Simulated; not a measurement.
Single-point calculation, with input and output: SnH$_{2}$Cl

SnH$_{2}$Cl, multiplicity 2, computed with CCSDT/STO-3G, UHF.

A bond length was changed on purpose from its optimised value. The run did not end well.

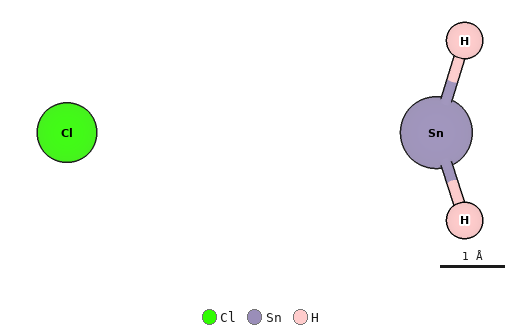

*The structure (ball-and-stick view, seen at a tilt). Sticks mark near contacts.*

Bond lengths as drawn: H–Sn 1.72 Å.

Input file:
```yaml
crystal:
  periodic: [false, false, false]
  atoms:
    - {symbol: Cl, position_ang: [-5.276481, 1.265395, -0.866848]}
    - {symbol: Sn, position_ang: [0.380000, -0.179600, -0.397100]}
    - {symbol: H, position_ang: [0.412500, -1.500000, 0.709600]}
    - {symbol: H, position_ang: [1.145500, 1.221000, 0.252100]}
basis:
  gaussian: {orbitals: STO-3G}
magnetization: {spin_polarized: true, initial_magnetization: 1}
correlation: {method: ccsdt, frozen_orbitals: {Cl: 5, H: 0, Sn: 18}}
accuracy: high
scf: {omitted_lower_state_checks: [cluster_reference, increment]}
```

Run as:
```bash
dft run in.yaml --threads 1 --pin off --max-ram 2610MiB --events-out events.jsonl --progress --plain --runs-dir runs
```

Log:
```
Functional definition: HF
  name "HF"
  exchange = exact_x
  correlation = 0
these checks for a lower state are left out or cut short: cluster_reference, increment
623 factors; integrals over basis functions are off by at most 1.9e-8 eV
mean field evaluation 1: about -174663.8696 eV, gradient 5.1e0 eV
mean field evaluation 2: about -174663.8722 eV, gradient 5.1e0 eV
mean field evaluation 4: about -174664.1941 eV, gradient 3.3e0 eV
mean field evaluation 8: about -174650.7596 eV, gradient 7.4e0 eV
mean field evaluation 16: about -174667.6438 eV, gradient 1.8e-2 eV
mean field evaluation 32: about -174667.6468 eV, gradient 7.7e-4 eV
mean field evaluation 64: about -174667.6453 eV, gradient 1.3e0 eV
mean field evaluation 96: about -174667.6469 eV, gradient 6.4e-4 eV
mean field evaluation 128: about -174667.7117 eV, gradient 3.5e-3 eV
mean field evaluation 160: about -174667.7117 eV, gradient 3.7e-3 eV
mean field evaluation 192: about -174667.7117 eV, gradient 3.0e-2 eV
mean field evaluation 224: about -174664.3652 eV, gradient 4.4e-9 eV
mean field -174667.71173459 eV, -6418.9200122189 hartree, gradient 5.9e-8 eV, S^2 1.308224; 21 other end points of the search recorded, 0 dependent functions left out
23 core orbitals not correlated: weight in the atoms' cores, before any rotation towards them, 1.000 or more for the frozen orbitals, at most 0.000 for the correlated occupied ones
reference -174667.71173459 eV, -6418.9200122189 hartree; 12, 11 occupied and 3, 4 virtual orbitals, 623 factors
second order -0.67116511 eV of doubles, -0.00000000 eV of singles
cycle   1  -0.90893217 eV  change   -2.4e-1 eV  update   4.9e-2
cycle   2  -1.07374377 eV  change   -1.6e-1 eV  update   2.4e-2
cycle   3  -1.08822203 eV  change   -1.4e-2 eV  update   9.7e-3
cycle   4  -1.09338989 eV  change   -5.2e-3 eV  update   6.0e-3
cycle   5  -1.09287937 eV  change    5.1e-4 eV  update   5.4e-3
cycle   6  -1.09629148 eV  change   -3.4e-3 eV  update   5.2e-3
cycle   7  -1.11200022 eV  change   -1.6e-2 eV  update   4.8e-3
cycle   8  -1.11078485 eV  change    1.2e-3 eV  update   4.8e-3
cycle   9  -1.12659360 eV  change   -1.6e-2 eV  update   3.9e-3
cycle  10  -1.13819330 eV  change   -1.2e-2 eV  update   8.7e-3
cycle  11  -1.15614823 eV  change   -1.8e-2 eV  update   1.5e-2
cycle  12  -1.15795120 eV  change   -1.8e-3 eV  update   4.0e-2
cycle  13  -1.13314341 eV  change    2.5e-2 eV  update   3.8e-2
cycle  14  -1.13496119 eV  change   -1.8e-3 eV  update   1.5e-3
cycle  15  -1.13345334 eV  change    1.5e-3 eV  update   1.5e-3
cycle  16  -1.13319702 eV  change    2.6e-4 eV  update   1.0e-3
cycle  17  -1.13338082 eV  change   -1.8e-4 eV  update   6.5e-4
cycle  18  -1.13384674 eV  change   -4.7e-4 eV  update   5.8e-4
cycle  19  -1.13425468 eV  change   -4.1e-4 eV  update   2.0e-4
cycle  20  -1.13419265 eV  change    6.2e-5 eV  update   2.1e-4
cycle  21  -1.13416793 eV  change    2.5e-5 eV  update   1.1e-4
cycle  22  -1.13419425 eV  change   -2.6e-5 eV  update   1.0e-4
cycle  23  -1.13414963 eV  change    4.5e-5 eV  update   1.0e-4
cycle  24  -1.13411519 eV  change    3.4e-5 eV  update   9.2e-5
cycle  25  -1.13410630 eV  change    8.9e-6 eV  update   8.8e-5
cycle  26  -1.13414494 eV  change   -3.9e-5 eV  update   9.9e-5
cycle  27  -1.13422452 eV  change   -8.0e-5 eV  update   1.6e-4
cycle  28  -1.13421292 eV  change    1.2e-5 eV  update   3.0e-4
cycle  29  -1.13421317 eV  change   -2.5e-7 eV  update   8.6e-4
cycle  30  -1.13421355 eV  change   -3.9e-7 eV  update   8.6e-4
cycle  31  -1.13422188 eV  change   -8.3e-6 eV  update   1.7e-3
cycle  32  -1.13422674 eV  change   -4.9e-6 eV  update   2.0e-3
cycle  33  -1.13422601 eV  change    7.4e-7 eV  update   7.5e-4
cycle  34  -1.13422882 eV  change   -2.8e-6 eV  update   1.7e-4
cycle  35  -1.13422994 eV  change   -1.1e-6 eV  update   9.4e-4
cycle  36  -1.13422869 eV  change    1.3e-6 eV  update   1.7e-4
cycle  37  -1.13422635 eV  change    2.3e-6 eV  update   1.7e-3
cycle  38  -1.13421497 eV  change    1.1e-5 eV  update   2.6e-4
cycle  39  -1.13420989 eV  change    5.1e-6 eV  update   4.1e-3
cycle  40  -1.13421771 eV  change   -7.8e-6 eV  update   2.5e-3
cycle  41  -1.13423450 eV  change   -1.7e-5 eV  update   5.7e-3
cycle  42  -1.13425152 eV  change   -1.7e-5 eV  update   5.9e-3
cycle  43  -1.13427370 eV  change   -2.2e-5 eV  update   4.3e-3
cycle  44  -1.13427902 eV  change   -5.3e-6 eV  update   4.3e-3
cycle  45  -1.13427715 eV  change    1.9e-6 eV  update   1.3e-3
cycle  46  -1.13427463 eV  change    2.5e-6 eV  update   1.5e-3
cycle  47  -1.13427497 eV  change   -3.5e-7 eV  update   1.6e-3
cycle  48  -1.13427606 eV  change   -1.1e-6 eV  update   1.8e-3
cycle  49  -1.13427893 eV  change   -2.9e-6 eV  update   1.5e-3
cycle  50  -1.13427623 eV  change    2.7e-6 eV  update   9.3e-4
cycle  51  -1.13427358 eV  change    2.7e-6 eV  update   1.1e-3
cycle  52  -1.13427167 eV  change    1.9e-6 eV  update   1.3e-3
cycle  53  -1.13427048 eV  change    1.2e-6 eV  update   9.4e-4
cycle  54  -1.13427039 eV  change    8.9e-8 eV  update   2.0e-4
cycle  55  -1.13427072 eV  change   -3.3e-7 eV  update   4.0e-4
cycle  56  -1.13427077 eV  change   -4.8e-8 eV  update   1.5e-4
cycle  57  -1.13427075 eV  change    1.6e-8 eV  update   1.7e-4
cycle  58  -1.13427078 eV  change   -2.5e-8 eV  update   8.7e-5
cycle  59  -1.13427072 eV  change    5.6e-8 eV  update   7.4e-5
cycle  60  -1.13427067 eV  change    4.6e-8 eV  update   7.8e-5
cycle  61  -1.13427070 eV  change   -2.9e-8 eV  update   8.8e-5
cycle  62  -1.13427084 eV  change   -1.3e-7 eV  update   9.6e-5
cycle  63  -1.13427073 eV  change    1.1e-7 eV  update   8.2e-5
cycle  64  -1.13427047 eV  change    2.7e-7 eV  update   1.5e-4
cycle  65  -1.13426955 eV  change    9.2e-7 eV  update   1.4e-5
cycle  66  -1.13426810 eV  change    1.4e-6 eV  update   2.8e-4
cycle  67  -1.13426708 eV  change    1.0e-6 eV  update   1.9e-4
cycle  68  -1.13426716 eV  change   -7.9e-8 eV  update   5.1e-5
cycle  69  -1.13426738 eV  change   -2.2e-7 eV  update   9.7e-5
cycle  70  -1.13426766 eV  change   -2.8e-7 eV  update   1.0e-4
cycle  71  -1.13426780 eV  change   -1.3e-7 eV  update   1.9e-4
cycle  72  -1.13426782 eV  change   -1.9e-8 eV  update   1.4e-4
cycle  73  -1.13426762 eV  change    2.0e-7 eV  update   2.1e-4
cycle  74  -1.13426763 eV  change   -1.6e-8 eV  update   1.1e-4
cycle  75  -1.13426779 eV  change   -1.5e-7 eV  update   1.0e-4
cycle  76  -1.13426781 eV  change   -2.3e-8 eV  update   6.7e-5
cycle  77  -1.13426781 eV  change   -5.6e-9 eV  update   2.2e-5
cycle  78  -1.13426779 eV  change    2.2e-8 eV  update   8.8e-6
cycle  79  -1.13426775 eV  change    4.0e-8 eV  update   7.4e-6
cycle  80  -1.13426769 eV  change    6.7e-8 eV  update   7.2e-6
cycle  81  -1.13426765 eV  change    3.7e-8 eV  update   1.1e-5
cycle  82  -1.13426762 eV  change    2.6e-8 eV  update   2.0e-6
cycle  83  -1.13426760 eV  change    2.2e-8 eV  update   8.1e-6
cycle  84  -1.13426758 eV  change    1.7e-8 eV  update   1.9e-6
cycle  85  -1.13426757 eV  change    1.1e-8 eV  update   3.1e-6
cycle  86  -1.13426757 eV  change   -1.1e-9 eV  update   3.3e-6
cycle  87  -1.13426757 eV  change  -2.3e-11 eV  update   6.5e-6
cycle  88  -1.13426757 eV  change    1.1e-9 eV  update   4.2e-6
cycle  89  -1.13426757 eV  change    6.1e-9 eV  update   1.6e-6
cycle  90  -1.13426756 eV  change    3.4e-9 eV  update   1.1e-6
cycle  91  -1.13426756 eV  change   5.2e-10 eV  update   7.1e-7
cycle  92  -1.13426756 eV  change  -8.1e-10 eV  update   6.3e-8
cycle  93  -1.13426756 eV  change   -1.4e-9 eV  update   5.7e-7
cycle  94  -1.13426757 eV  change   -2.3e-9 eV  update   3.0e-7
cycle  95  -1.13426757 eV  change   9.6e-10 eV  update   1.7e-7
cycle  96  -1.13426756 eV  change   4.9e-10 eV  update   3.8e-7
cycle  97  -1.13426756 eV  change   9.7e-11 eV  update   2.3e-7
cycle  98  -1.13426756 eV  change   3.1e-10 eV  update   2.6e-7
cycle  99  -1.13426756 eV  change   2.4e-10 eV  update   1.5e-7
cycle 100  -1.13426756 eV  change   3.9e-10 eV  update   1.8e-7
cycle 101  -1.13426756 eV  change   6.0e-10 eV  update   4.2e-7
cycle 102  -1.13426756 eV  change    1.1e-9 eV  update   3.3e-7
cycle 103  -1.13426756 eV  change    2.5e-9 eV  update   1.2e-6
cycle 104  -1.13426755 eV  change    5.9e-9 eV  update   7.1e-7
cycle 105  -1.13426755 eV  change    2.2e-9 eV  update   4.9e-7
cycle 106  -1.13426755 eV  change    1.7e-9 eV  update   7.7e-7
cycle 107  -1.13426755 eV  change   -1.5e-9 eV  update   1.1e-6
cycle 108  -1.13426755 eV  change  -8.4e-12 eV  update   7.2e-7
cycle 109  -1.13426755 eV  change  -4.1e-10 eV  update   7.8e-7
cycle 110  -1.13426755 eV  change   2.0e-10 eV  update   2.8e-7
cycle 111  -1.13426755 eV  change   6.6e-11 eV  update   5.4e-8
cycle 112  -1.13426755 eV  change  -6.0e-11 eV  update   5.7e-8
cycle 113  -1.13426755 eV  change   3.8e-11 eV  update   1.7e-7
cycle 114  -1.13426755 eV  change   3.0e-10 eV  update   2.1e-7
cycle 115  -1.13426755 eV  change   3.4e-10 eV  update   9.8e-8
cycle 116  -1.13426755 eV  change  -3.4e-11 eV  update   1.1e-7
cycle 117  -1.13426755 eV  change   2.8e-11 eV  update   1.5e-7
cycle 118  -1.13426755 eV  change   8.2e-11 eV  update   1.8e-7
cycle 119  -1.13426755 eV  change   1.9e-11 eV  update   4.7e-8
cycle 120  -1.13426755 eV  change  -1.5e-10 eV  update   4.5e-8
cycle 121  -1.13426755 eV  change  -5.4e-11 eV  update   1.1e-7
cycle 122  -1.13426755 eV  change  -7.4e-11 eV  update   9.3e-8
cycle 123  -1.13426755 eV  change  -4.4e-11 eV  update   1.6e-7
cycle 124  -1.13426755 eV  change  -9.9e-11 eV  update   1.9e-7
cycle 125  -1.13426755 eV  change  -2.3e-11 eV  update   7.3e-8
cycle 126  -1.13426755 eV  change  -1.2e-10 eV  update   3.7e-8
cycle 127  -1.13426755 eV  change  -7.1e-10 eV  update   1.3e-7
cycle 128  -1.13426755 eV  change  -1.7e-10 eV  update   7.6e-8
cycle 129  -1.13426755 eV  change   7.4e-14 eV  update   1.2e-7
cycle 130  -1.13426755 eV  change  -1.1e-10 eV  update   1.0e-7
cycle 131  -1.13426755 eV  change  -7.0e-10 eV  update   1.5e-7
cycle 132  -1.13426755 eV  change   -1.0e-9 eV  update   1.7e-7
cycle 133  -1.13426755 eV  change  -2.8e-10 eV  update   2.4e-7
cycle 134  -1.13426755 eV  change  -4.2e-13 eV  update   8.5e-8
cycle 135  -1.13426755 eV  change  -6.6e-12 eV  update   1.1e-7
cycle 136  -1.13426755 eV  change  -4.4e-10 eV  update   1.7e-7
cycle 137  -1.13426755 eV  change  -2.6e-10 eV  update   1.2e-7
cycle 138  -1.13426755 eV  change  -3.1e-11 eV  update   7.3e-8
cycle 139  -1.13426755 eV  change   1.8e-11 eV  update   9.0e-8
cycle 140  -1.13426755 eV  change   1.4e-10 eV  update   7.9e-8
cycle 141  -1.13426755 eV  change   3.3e-10 eV  update   1.5e-7
cycle 142  -1.13426755 eV  change   4.7e-10 eV  update   2.6e-7
cycle 143  -1.13426755 eV  change   3.3e-10 eV  update   1.1e-7
cycle 144  -1.13426755 eV  change   2.2e-10 eV  update   7.6e-8
cycle 145  -1.13426755 eV  change  -4.0e-12 eV  update   7.2e-8
cycle 146  -1.13426755 eV  change  -9.2e-11 eV  update   8.2e-8
cycle 147  -1.13426755 eV  change   3.6e-11 eV  update   8.2e-8
cycle 148  -1.13426755 eV  change  -2.1e-10 eV  update   7.8e-8
cycle 149  -1.13426755 eV  change  -5.0e-10 eV  update   1.4e-7
cycle 150  -1.13426755 eV  change  -4.0e-10 eV  update   1.3e-7
cycle 151  -1.13426755 eV  change   2.2e-10 eV  update   2.6e-7
cycle 152  -1.13426755 eV  change   1.4e-10 eV  update   2.6e-7
cycle 153  -1.13426755 eV  change  -2.6e-11 eV  update   1.5e-7
cycle 154  -1.13426755 eV  change  -2.3e-11 eV  update   1.0e-7
cycle 155  -1.13426755 eV  change  -3.8e-11 eV  update   4.2e-8
cycle 156  -1.13426755 eV  change  -5.8e-11 eV  update   6.1e-8
cycle 157  -1.13426755 eV  change   7.9e-11 eV  update   6.0e-8
cycle 158  -1.13426755 eV  change   6.5e-11 eV  update   3.6e-8
cycle 159  -1.13426755 eV  change   3.1e-11 eV  update   2.5e-8
cycle 160  -1.13426755 eV  change   2.4e-11 eV  update   1.5e-8
cycle 161  -1.13426755 eV  change   8.8e-12 eV  update   2.4e-8
cycle 162  -1.13426755 eV  change   3.9e-11 eV  update   4.0e-8
cycle 163  -1.13426755 eV  change   1.3e-10 eV  update   3.5e-8
cycle 164  -1.13426755 eV  change   1.6e-10 eV  update   5.4e-8
cycle 165  -1.13426755 eV  change   7.6e-11 eV  update   7.3e-8
cycle 166  -1.13426755 eV  change  -7.4e-12 eV  update   5.3e-8
cycle 167  -1.13426755 eV  change  -7.5e-12 eV  update   2.3e-8
cycle 168  -1.13426755 eV  change   3.6e-11 eV  update   1.5e-8
cycle 169  -1.13426755 eV  change  -1.3e-12 eV  update   2.2e-8
cycle 170  -1.13426755 eV  change  -4.3e-11 eV  update   2.3e-8
cycle 171  -1.13426755 eV  change  -3.2e-11 eV  update   3.6e-8
cycle 172  -1.13426755 eV  change  -4.6e-11 eV  update   2.7e-8
cycle 173  -1.13426755 eV  change  -9.0e-11 eV  update   4.0e-8
cycle 174  -1.13426755 eV  change  -2.1e-11 eV  update   3.7e-8
cycle 175  -1.13426755 eV  change  -7.0e-12 eV  update   1.9e-8
cycle 176  -1.13426755 eV  change  -1.2e-11 eV  update   2.0e-8
cycle 177  -1.13426755 eV  change  -4.8e-11 eV  update   2.7e-8
cycle 178  -1.13426755 eV  change  -2.0e-11 eV  update   3.3e-8
cycle 179  -1.13426755 eV  change   2.0e-11 eV  update   1.2e-7
cycle 180  -1.13426755 eV  change   2.8e-12 eV  update   1.0e-7
cycle 181  -1.13426755 eV  change   1.6e-11 eV  update   1.1e-7
cycle 182  -1.13426755 eV  change   1.0e-10 eV  update   3.5e-8
cycle 183  -1.13426755 eV  change   2.0e-10 eV  update   5.8e-8
cycle 184  -1.13426755 eV  change   1.9e-11 eV  update   8.0e-8
cycle 185  -1.13426755 eV  change  -5.4e-11 eV  update   5.4e-8
cycle 186  -1.13426755 eV  change  -9.8e-11 eV  update   8.0e-8
cycle 187  -1.13426755 eV  change  -8.5e-11 eV  update   2.8e-8
cycle 188  -1.13426755 eV  change  -7.7e-11 eV  update   6.1e-8
cycle 189  -1.13426755 eV  change  -7.3e-11 eV  update   6.9e-8
cycle 190  -1.13426755 eV  change  -4.5e-11 eV  update   3.6e-8
cycle 191  -1.13426755 eV  change  -2.0e-11 eV  update   4.9e-8
cycle 192  -1.13426755 eV  change   5.6e-11 eV  update   3.3e-8
cycle 193  -1.13426755 eV  change   1.9e-11 eV  update   3.8e-8
cycle 194  -1.13426755 eV  change   5.1e-12 eV  update   2.8e-8
cycle 195  -1.13426755 eV  change   3.7e-11 eV  update   7.4e-8
cycle 196  -1.13426755 eV  change  -9.9e-12 eV  update   3.1e-8
cycle 197  -1.13426755 eV  change  -6.7e-11 eV  update   9.8e-9
cycle 198  -1.13426755 eV  change  -3.0e-11 eV  update   2.1e-8
cycle 199  -1.13426755 eV  change  -6.6e-12 eV  update   2.8e-8
cycle 200  -1.13426755 eV  change  -5.5e-13 eV  update   1.6e-8
cycle 201  -1.13426755 eV  change  -5.9e-12 eV  update   2.3e-8
cycle 202  -1.13426755 eV  change   2.5e-11 eV  update   1.7e-8
cycle 203  -1.13426755 eV  change  -1.0e-11 eV  update   2.5e-8
cycle 204  -1.13426755 eV  change  -1.0e-10 eV  update   1.9e-8
cycle 205  -1.13426755 eV  change  -1.7e-10 eV  update   5.0e-8
cycle 206  -1.13426755 eV  change  -3.5e-11 eV  update   1.5e-8
cycle 207  -1.13426755 eV  change  -1.2e-11 eV  update   1.0e-8
cycle 208  -1.13426755 eV  change   6.1e-12 eV  update   7.4e-9
cycle 209  -1.13426755 eV  change  -2.4e-11 eV  update   7.2e-9
cycle 210  -1.13426755 eV  change   1.8e-11 eV  update   2.7e-8
cycle 211  -1.13426755 eV  change   5.5e-12 eV  update   3.1e-8
cycle 212  -1.13426755 eV  change  -4.4e-11 eV  update   2.8e-8
cycle 213  -1.13426755 eV  change  -2.7e-12 eV  update   4.5e-8
cycle 214  -1.13426755 eV  change   4.8e-11 eV  update   5.7e-8
cycle 215  -1.13426755 eV  change  -1.5e-10 eV  update   4.3e-8
cycle 216  -1.13426755 eV  change   7.9e-11 eV  update   2.8e-8
cycle 217  -1.13426755 eV  change   4.6e-11 eV  update   5.7e-8
cycle 218  -1.13426755 eV  change   9.5e-12 eV  update   3.0e-8
cycle 219  -1.13426755 eV  change   2.2e-11 eV  update   2.0e-8
cycle 220  -1.13426755 eV  change   5.7e-12 eV  update   3.8e-8
cycle 221  -1.13426755 eV  change   2.6e-13 eV  update   3.6e-8
cycle 222  -1.13426755 eV  change  -7.0e-11 eV  update   2.6e-8
cycle 223  -1.13426755 eV  change  -2.8e-10 eV  update   9.1e-8
cycle 224  -1.13426755 eV  change  -2.8e-10 eV  update   1.9e-7
cycle 225  -1.13426755 eV  change  -4.0e-11 eV  update   1.1e-7
cycle 226  -1.13426756 eV  change  -5.6e-11 eV  update   1.1e-7
cycle 227  -1.13426756 eV  change  -7.5e-11 eV  update   5.3e-8
cycle 228  -1.13426756 eV  change   4.0e-12 eV  update   5.1e-8
cycle 229  -1.13426756 eV  change   1.4e-11 eV  update   5.1e-8
cycle 230  -1.13426756 eV  change   6.9e-11 eV  update   5.7e-8
cycle 231  -1.13426756 eV  change  -1.1e-11 eV  update   9.0e-8
cycle 232  -1.13426756 eV  change   5.1e-12 eV  update   1.1e-7
cycle 233  -1.13426756 eV  change  -9.0e-11 eV  update   1.4e-7
cycle 234  -1.13426756 eV  change   1.1e-11 eV  update   1.1e-7
cycle 235  -1.13426756 eV  change   5.3e-13 eV  update   9.4e-8
cycle 236  -1.13426756 eV  change  -2.0e-10 eV  update   9.6e-8
cycle 237  -1.13426756 eV  change   9.3e-11 eV  update   1.0e-7
cycle 238  -1.13426756 eV  change  -1.1e-10 eV  update   1.0e-7
cycle 239  -1.13426756 eV  change   1.7e-10 eV  update   1.5e-7
cycle 240  -1.13426756 eV  change  -1.1e-10 eV  update   1.3e-7
cycle 241  -1.13426756 eV  change  -1.2e-10 eV  update   1.8e-7
cycle 242  -1.13426756 eV  change  -1.6e-11 eV  update   6.9e-8
cycle 243  -1.13426756 eV  change   8.5e-11 eV  update   1.1e-7
cycle 244  -1.13426756 eV  change   8.6e-11 eV  update   1.0e-7
cycle 245  -1.13426756 eV  change  -8.7e-11 eV  update   7.7e-8
cycle 246  -1.13426756 eV  change   4.1e-11 eV  update   9.6e-8
cycle 247  -1.13426756 eV  change  -8.2e-11 eV  update   1.5e-7
cycle 248  -1.13426756 eV  change   5.6e-11 eV  update   8.2e-8
cycle 249  -1.13426756 eV  change   9.6e-11 eV  update   6.8e-8
cycle 250  -1.13426756 eV  change   1.1e-10 eV  update   1.4e-7
cycle 251  -1.13426756 eV  change  -9.6e-11 eV  update   7.7e-8
cycle 252  -1.13426756 eV  change  -4.1e-11 eV  update   1.0e-7
cycle 253  -1.13426756 eV  change  -1.2e-10 eV  update   9.7e-8
cycle 254  -1.13426756 eV  change   1.3e-10 eV  update   7.0e-8
cycle 255  -1.13426756 eV  change   4.9e-11 eV  update   9.8e-8
cycle 256  -1.13426756 eV  change   2.7e-12 eV  update   1.3e-7
cycle 257  -1.13426756 eV  change   2.0e-11 eV  update   1.4e-7
cycle 258  -1.13426756 eV  change   6.3e-11 eV  update   1.4e-7
cycle 259  -1.13426755 eV  change   1.2e-10 eV  update   1.1e-7
cycle 260  -1.13426756 eV  change  -5.3e-11 eV  update   1.3e-7
cycle 261  -1.13426756 eV  change  -1.5e-10 eV  update   1.6e-7
cycle 262  -1.13426756 eV  change   5.9e-11 eV  update   1.5e-7
cycle 263  -1.13426756 eV  change  -1.3e-10 eV  update   1.2e-7
cycle 264  -1.13426756 eV  change   4.9e-12 eV  update   1.9e-7
cycle 265  -1.13426756 eV  change   1.0e-10 eV  update   1.8e-7
cycle 266  -1.13426756 eV  change   5.8e-11 eV  update   1.7e-7
cycle 267  -1.13426756 eV  change   1.4e-11 eV  update   1.4e-7
cycle 268  -1.13426756 eV  change  -2.8e-10 eV  update   1.5e-7
cycle 269  -1.13426756 eV  change   5.0e-11 eV  update   1.6e-7
cycle 270  -1.13426756 eV  change  -2.2e-10 eV  update   1.5e-7
cycle 271  -1.13426756 eV  change   6.5e-11 eV  update   1.5e-7
cycle 272  -1.13426756 eV  change  -6.0e-11 eV  update   1.6e-7
cycle 273  -1.13426756 eV  change   1.1e-10 eV  update   1.6e-7
cycle 274  -1.13426756 eV  change   1.1e-10 eV  update   1.5e-7
cycle 275  -1.13426756 eV  change  -1.2e-10 eV  update   1.5e-7
cycle 276  -1.13426756 eV  change   1.3e-10 eV  update   1.9e-7
cycle 277  -1.13426756 eV  change  -1.2e-10 eV  update   1.5e-7
cycle 278  -1.13426756 eV  change   6.0e-12 eV  update   1.9e-7
cycle 279  -1.13426756 eV  change  -1.8e-10 eV  update   1.5e-7
cycle 280  -1.13426756 eV  change   1.6e-10 eV  update   1.5e-7
cycle 281  -1.13426756 eV  change   1.0e-10 eV  update   1.8e-7
cycle 282  -1.13426756 eV  change   2.0e-11 eV  update   1.7e-7
cycle 283  -1.13426756 eV  change   1.0e-10 eV  update   1.4e-7
cycle 284  -1.13426756 eV  change   1.0e-10 eV  update   7.5e-8
cycle 285  -1.13426755 eV  change   1.1e-10 eV  update   5.4e-8
cycle 286  -1.13426755 eV  change   7.9e-11 eV  update   4.5e-8
cycle 287  -1.13426755 eV  change   7.4e-11 eV  update   1.4e-7
cycle 288  -1.13426755 eV  change   9.4e-11 eV  update   2.0e-7
cycle 289  -1.13426755 eV  change   7.7e-10 eV  update   1.1e-7
cycle 290  -1.13426755 eV  change   4.2e-10 eV  update   3.0e-7
cycle 291  -1.13426755 eV  change   1.8e-10 eV  update   9.7e-8
cycle 292  -1.13426755 eV  change   1.9e-10 eV  update   6.6e-8
cycle 293  -1.13426755 eV  change  -4.9e-11 eV  update   5.9e-8
cycle 294  -1.13426755 eV  change  -2.3e-10 eV  update   6.9e-8
cycle 295  -1.13426755 eV  change  -7.9e-11 eV  update   6.7e-8
cycle 296  -1.13426755 eV  change  -1.0e-11 eV  update   3.3e-8
cycle 297  -1.13426755 eV  change   6.9e-12 eV  update   2.3e-8
cycle 298  -1.13426755 eV  change  -1.8e-11 eV  update   1.7e-8
cycle 299  -1.13426755 eV  change  -1.6e-11 eV  update   3.5e-8
Error: not converged in 300 cycles: update norm 1.857e-8, energy change 9.102e-12 eV, smallest ratio of the change in the update to the step in singles and doubles: 3.0e-4
```

What the run reported:

| quantity | value |
| --- | --- |
| outcome | not converged |
| hardware | 1 thread of Arm Neoverse V2, 24 GiB of memory available, shared host |
| wall time | 14 s |
| peak memory | 0.18 GiB |

The run did not converge: “not converged in 300 cycles: update norm 1.857e-8, energy change 9.102e-12 eV, smallest ratio of the change in the update to the step in singles and doubles: 3.0e-4” Its last values are not results.
